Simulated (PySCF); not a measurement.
**SCS-MP2/def2-TZVPPD run of HCl (hydrogen chloride)**

Aim: the vertical ionisation energy of HCl (hydrogen chloride) at SCS-MP2/def2-TZVPPD, from 2 runs. The job is set up through a Python script.

Program for the calculation: PySCF 2.14.0.

4 further runs of the same task are left out: 4 set aside as unsound or not needed. Runs told in other sessions of the task aren't counted.

## Step 1: Starting point

The species is HCl (2 atoms), meant as a singlet with charge 0. SMILES: `Cl`. Geometry: relaxed at PBE0-D4/def2-TZVP.

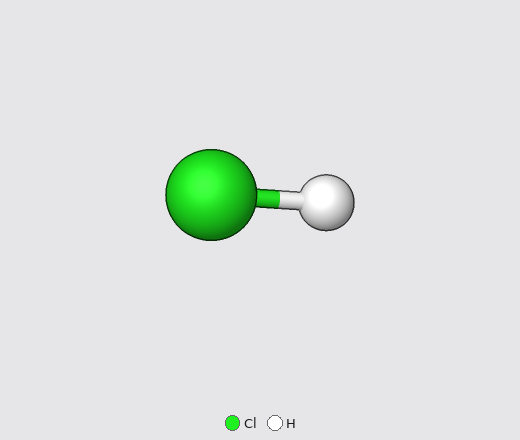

Viewed from a chosen angle; chlorine green, hydrogen white.

## Step 2: A single-point energy at SCS-MP2/def2-TZVPPD

Input file job.py:

```python
from pyscf import gto, scf, mp

molecule = gto.M(
    atom='Cl 0.546000 -0.178500 0.280800; H -0.546000 0.178500 -0.280800',
    charge=0,
    max_memory=1860,
    basis='def2-tzvppd',
    verbose=4,
)

mf = scf.RHF(molecule)
mf.conv_tol = 1e-10
mf.kernel()
if not mf.converged:
    mf = mf.newton().run(mf.mo_coeff, mf.mo_occ)

pt = mp.MP2(mf, frozen=5).run()
etot = mf.e_tot + 1.2 * pt.e_corr_os + pt.e_corr_ss / 3
print('E(%s) = %.9f' % ('SCS-MP2', etot))
```

The run is started by

```console
$ OMP_NUM_THREADS=1 python job.py
```

Log:

```text
PySCF version 2.14.0

[INPUT] num. atoms = 2
[INPUT] num. electrons = 18
[INPUT] charge = 0
[INPUT] spin (= nelec alpha-beta = 2S) = 0
[INPUT] symmetry False subgroup None
[INPUT] Mole.unit = angstrom
[INPUT] Symbol           X                Y                Z      unit          X                Y                Z       unit  Magmom
[INPUT]  1 Cl     0.546000000000  -0.178500000000   0.280800000000 AA    1.031790464013  -0.337316113235   0.530635095778 Bohr   0.0
[INPUT]  2 H     -0.546000000000   0.178500000000  -0.280800000000 AA   -1.031790464013   0.337316113235  -0.530635095778 Bohr   0.0

nuclear repulsion = 7.03477695309743
number of shells = 24
number of NR pGTOs = 91
number of NR cGTOs = 68
basis = def2-tzvppd
ecp = {}

******** <class 'pyscf.scf.hf.RHF'> ********
method = RHF
initial guess = minao
damping factor = 0
level_shift factor = 0
DIIS = <class 'pyscf.scf.diis.CDIIS'>
diis_start_cycle = 1
diis_space = 8
diis_damp = 0
SCF conv_tol = 1e-10
SCF conv_tol_grad = None
SCF max_cycles = 50
direct_scf = True
direct_scf_tol = 1e-13
Set gradient conv threshold to 1e-05
Initial guess from minao.
init E= -459.988911048547
  HOMO = -0.451383568874859  LUMO = 0.0531539394258296  gap/eV = 13.72916
cycle= 1 E= -460.083062361165  delta_E= -0.0942  |g|= 0.216  |ddm|= 0.687
  HOMO = -0.464254812345226  LUMO = 0.0580011490599226  gap/eV = 14.21131
cycle= 2 E= -460.097931155407  delta_E= -0.0149  |g|= 0.095  |ddm|= 0.213
  HOMO = -0.477716680825249  LUMO = 0.0682314974882701  gap/eV = 14.85601
cycle= 3 E= -460.099676802956  delta_E= -0.00175  |g|= 0.0186  |ddm|= 0.0519
  HOMO = -0.476952745288292  LUMO = 0.0698956982906438  gap/eV = 14.88050
cycle= 4 E= -460.099884361277  delta_E= -0.000208  |g|= 0.00682  |ddm|= 0.0171
  HOMO = -0.476964089880902  LUMO = 0.0699254043366331  gap/eV = 14.88162
cycle= 5 E= -460.099918600852  delta_E= -3.42e-05  |g|= 0.00121  |ddm|= 0.00825
  HOMO = -0.476899181560013  LUMO = 0.0699123262098986  gap/eV = 14.87950
cycle= 6 E= -460.099919675919  delta_E= -1.08e-06  |g|= 0.000301  |ddm|= 0.00148
  HOMO = -0.476985007626158  LUMO = 0.0699073104264905  gap/eV = 14.88170
cycle= 7 E= -460.099919731423  delta_E= -5.55e-08  |g|= 5.29e-05  |ddm|= 0.000452
  HOMO = -0.476975952869165  LUMO = 0.0699097289717123  gap/eV = 14.88152
cycle= 8 E= -460.099919732767  delta_E= -1.34e-09  |g|= 8.5e-06  |ddm|= 8.18e-05
  HOMO = -0.476978657794102  LUMO = 0.0699100124938568  gap/eV = 14.88160
cycle= 9 E= -460.099919732806  delta_E= -3.84e-11  |g|= 1.6e-06  |ddm|= 1.29e-05
  HOMO = -0.476978168058597  LUMO = 0.0699101878774577  gap/eV = 14.88159
Extra cycle  E= -460.099919732806  delta_E= -7.96e-13  |g|= 5.42e-07  |ddm|= 1.81e-06
converged SCF energy = -460.099919732806

******** <class 'pyscf.mp.mp2.RMP2'> ********
nocc = 4, nmo = 63
frozen orbitals 5
E(RMP2) = -460.304999643751  E_corr = -0.205079910944688
E(SCS-RMP2) = -460.304480928756  E_corr = -0.204561195949314
E_corr(same-spin) = -0.0479246505972817
E_corr(oppo-spin) = -0.157155260347406
E(SCS-MP2) = -460.304480929
```

Run time: 1.1 s. Hardware: 1 thread of Arm Neoverse V1, shared host; peak memory 0.14 GiB.

## Step 3: The doublet cation, same level

Input file start.xyz:

```xyz
2
ClH
Cl     0.546000    -0.178500     0.280800
H     -0.546000     0.178500    -0.280800
```

Input file calc.py:

```python
from pyscf import gto, mp

system = gto.M(
    atom='start.xyz',
    basis='def2-tzvppd',
    max_memory=1860,
    charge=1,
    verbose=3,
    spin=1,
)

mf = system.UHF()
mf.conv_tol = 1e-10
mf.kernel()
if not mf.converged:
    mf = mf.newton().run(mf.mo_coeff, mf.mo_occ)

pt = mp.MP2(mf, frozen=5).run()
energy = mf.e_tot + 1.2 * pt.e_corr_os + pt.e_corr_ss / 3
print('Final energy', energy)
```

The run is started by

```console
$ OMP_NUM_THREADS=1 python calc.py
```

Log:

```text
converged SCF energy = -459.67644102247  <S^2> = 0.7618625  2S+1 = 2.0118275
E(UMP2) = -459.83797961877  E_corr = -0.1615385962999
E(SCS-UMP2) = -459.840161356262  E_corr = -0.163720333791657
Final energy -459.8401613562615
```

It took 1.4 s on 1 thread of Arm Neoverse V1, shared host; peak memory 0.14 GiB.

## Step 4: Results

Level: SCS-MP2/def2-TZVPPD, 5 core orbitals frozen.

| quantity | value |
| --- | --- |
| singlet HCl: total energy | -460.30448 Eh |
| singlet HCl: dipole moment (Hartree–Fock density) | 1.19 D |
| singlet HCl: HOMO energy (Hartree–Fock orbitals) | -12.98 eV |
| singlet HCl: LUMO energy (Hartree–Fock orbitals) | 1.90 eV |
| singlet HCl: HOMO–LUMO gap (Hartree–Fock orbitals) | 14.88 eV |
| singlet HCl: correlation energy (5 core orbitals frozen) | -204.6 mEh |
| doublet cation: total energy | -459.84016 Eh |
| doublet cation: HOMO energy (Hartree–Fock orbitals) (highest over α and β) | -23.04 eV |
| doublet cation: LUMO energy (Hartree–Fock orbitals) (lowest over α and β) | -10.29 eV |
| doublet cation: correlation energy (5 core orbitals frozen) | -163.7 mEh |
| doublet cation: ⟨S²⟩ of the reference determinant | 0.762 |
| vertical ionisation energy (to the doublet cation) | 12.635 eV |

Removing an electron at fixed nuclei costs 12.63 eV (291 kcal/mol).
